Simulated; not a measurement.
**CH11BOSi3: density, localisation and related maps**

Input file:

```
crystal:
  periodic: [false, false, false]
  atoms:
    - { symbol: B, position_ang: [-1.917, -0.9655, 1.5645] }
    - { symbol: O, position_ang: [-0.6932, -0.2127, 1.4816] }
    - { symbol: Si, position_ang: [-0.1782, -0.3696, -0.1576] }
    - { symbol: Si, position_ang: [0.9566, -2.3277, -0.4118] }
    - { symbol: C, position_ang: [1.076, 0.9847, -0.5368] }
    - { symbol: Si, position_ang: [0.2275, 2.6658, -0.3766] }
    - { symbol: H, position_ang: [-2.9503, -0.3397, 1.3608] }
    - { symbol: H, position_ang: [-1.9524, -2.0461, 1.8472] }
    - { symbol: H, position_ang: [-1.49131, -1.68329, 0.74446] }
    - { symbol: H, position_ang: [-0.0637, -3.4236, -0.0987] }
    - { symbol: H, position_ang: [2.0101, -2.4191, 0.5407] }
    - { symbol: H, position_ang: [1.3847, -2.445, -1.7752] }
    - { symbol: H, position_ang: [1.8676, 0.9692, 0.1849] }
    - { symbol: H, position_ang: [1.4357, 0.8772, -1.5334] }
    - { symbol: H, position_ang: [-0.8908, 2.6998, -1.3253] }
    - { symbol: H, position_ang: [1.1994, 3.7515, -0.6583] }
    - { symbol: H, position_ang: [-0.2722, 2.8522, 0.9918] }
basis:
  gaussian: { orbitals: "6-31G*" }
hamiltonian:
  xc: b3lyp
  dispersion: d4
relax:
  f_tol: 0.02
  max_steps: 50
output:
  orbitals: {}
```

Run with:

```sh
dft run input.yaml --threads 2 --pin off --max-ram 3072MiB --backend cpu --events-out ev --progress --plain --runs-dir out
```

The fields are those of the run's last geometry, not of the input's.

These are results of an electronic-structure code, RKS B3LYP-D4/6-31G*, not measurements.

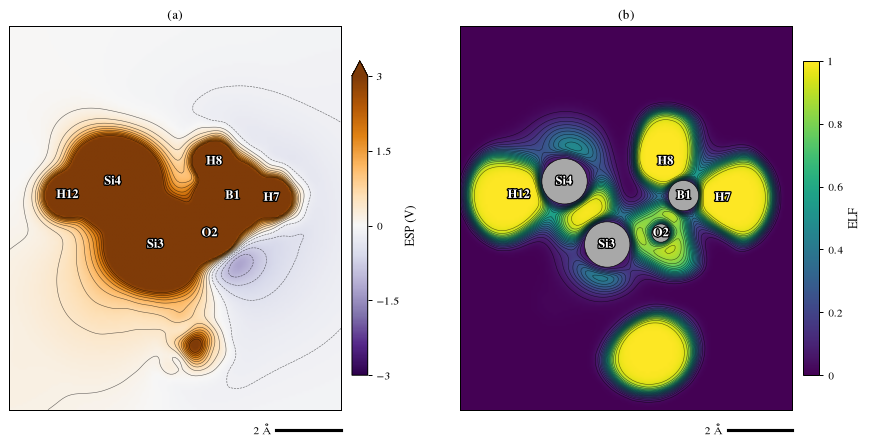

Figure 1. (a) electrostatic potential; (b) electron localisation function on the plane of atoms H7, B1 and H8. Grey discs cover the atomic cores in the ELF map.

### What do the fields say about this system?

The section cuts through B, O, Si and H sites. B–O (1.35 Å): the ELF peaks at about 0.90 between the atoms; a polar covalent bond. Si–O (1.69 Å): the ELF peaks at about 0.90 between the atoms: a polar covalent bond. Si–Si (2.35 Å): the ELF peaks at about 1 between the atoms (a shared electron pair). B–H (1.20 Å): the ELF climbs to about 1 towards the hydrogen, as it does in any bond to H (an ordinary covalent bond to hydrogen). Si–H (1.49 Å): the ELF climbs to about 1 towards the hydrogen. The ELF also peaks beside O2, away from the bonds: lone-pair regions. In this plane, outside the dense part of the molecule, the potential is most negative (−1.3 V) near O2.

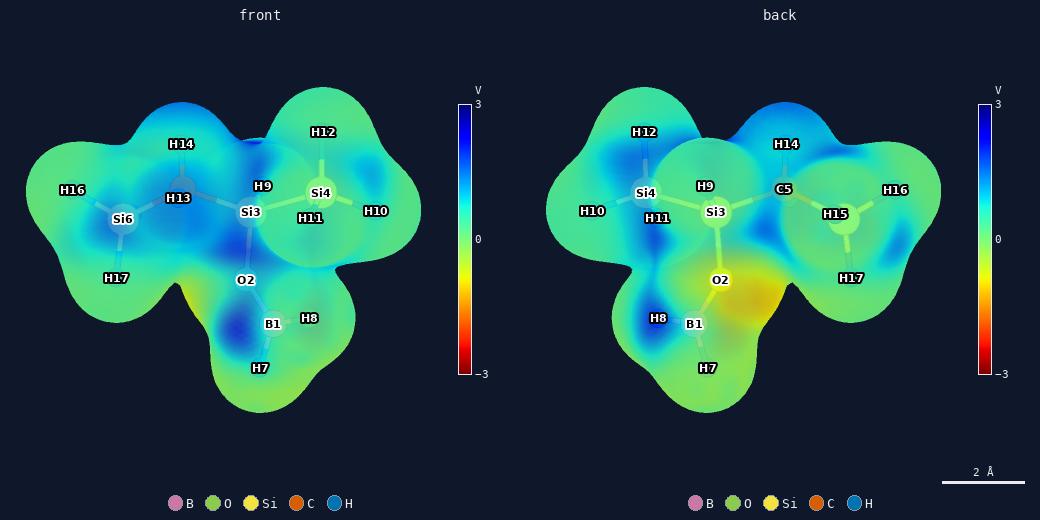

Figure 2. The electrostatic potential painted on the density surface at 0.004 e/bohr³, seen from the front and from behind; red is negative and blue positive.

### Which sites attract a positive test charge, and which a negative one?

A positive charge is drawn to the negative regions and a negative charge to the positive ones. The most negative region (about −1.1 V) lies over O2, the most positive (about +2.0 V) over B1 and Si3. O2 is a likely acceptor of a hydrogen bond.

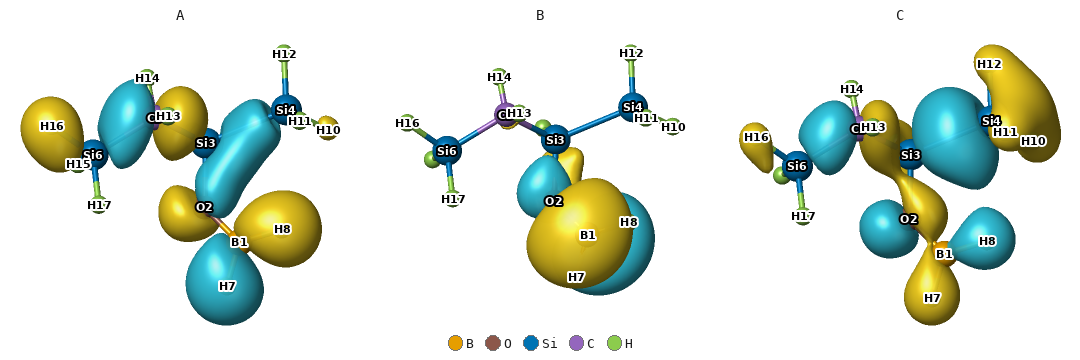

Figure 3. Three frontier orbitals at ±0.08 Å⁻³ᐟ² (yellow and cyan are the two phases), in no order.

### Which picture is the HOMO−1, the HOMO and the LUMO?

A is the HOMO−1 (−8.24 eV). By Hirshfeld shares it lies mainly on B1 (about 20 %), O2 (about 15 %), H8 (about 15 %), H7 (about 15 %), C5 (about 10 %) and Si3 (about 10 %). C is the HOMO (−7.55 eV). It lies mainly on Si4 (about 25 %), Si3 (about 20 %), O2 (about 20 %) and C5 (about 10 %). B is the LUMO (−0.34 eV). It lies mainly on B1 (about 65 %), O2 (about 15 %), H7 (about 5 %) and H8 (about 5 %).

### What is the HOMO–LUMO gap?

7.21 eV between the orbital energies.

Cost: the B3LYP-D4/6-31G* relaxation behind this (17 atoms in its input) needed 1.7 min of wall time on 2 threads of AMD EPYC 9R45 (Zen 5), with a peak memory of 0.35 GiB. The host was shared with other jobs. The program was a development build.
